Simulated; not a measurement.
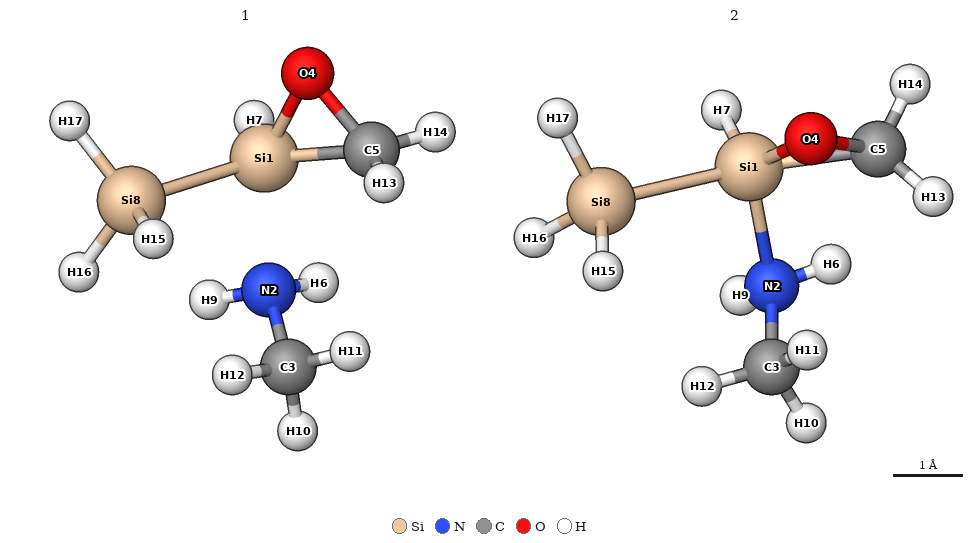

Two geometries of C$_{2}$H$_{11}$NOSi$_{2}$ (started from a transition state, displaced along its imaginary mode), drawn at one scale. One is the start of a relaxation, the other its converged end. Style: ball-and-stick. Shown at a tilt.

These are results of RKS PBE0-D4/def2-TZVP, not measurements. Set-up: force threshold 0.005 eV/Å; at most 200 steps.

Q: Which one is relaxed?

A: Structure 1 is the relaxed one. The atom that moves furthest after the best rigid fit is H13 (1.59 Å). Largest moves by element: H 1.59 Å, O 1.06 Å, C 0.72 Å, N 0.36 Å, Si 0.29 Å. Some distances before and after: Si1–H6 2.106 → 2.638 Å, Si1–N2 1.958 → 2.193 Å, Si1–Si8 2.442 → 2.335 Å, Si1–C5 1.910 → 1.813 Å. Among the angles between lasting bonds that change: C5–Si1–Si8 151.4° → 120.3°, O4–Si1–H7 129.3° → 107.1°, C5–Si1–H7 104.5° → 121.1°. Among other motions, torsion angles change about Si1–O4 by about 45°. The energy falls by 0.960 eV in 21 geometry steps. The largest force component goes from 4.5 to 0.003 eV/Å. The run took about 26 s of wall time on a shared GPU.

Hardware: one NVIDIA H100 GPU, with 3 threads (processor not recorded). The GPU was shared, and the program was a development build.
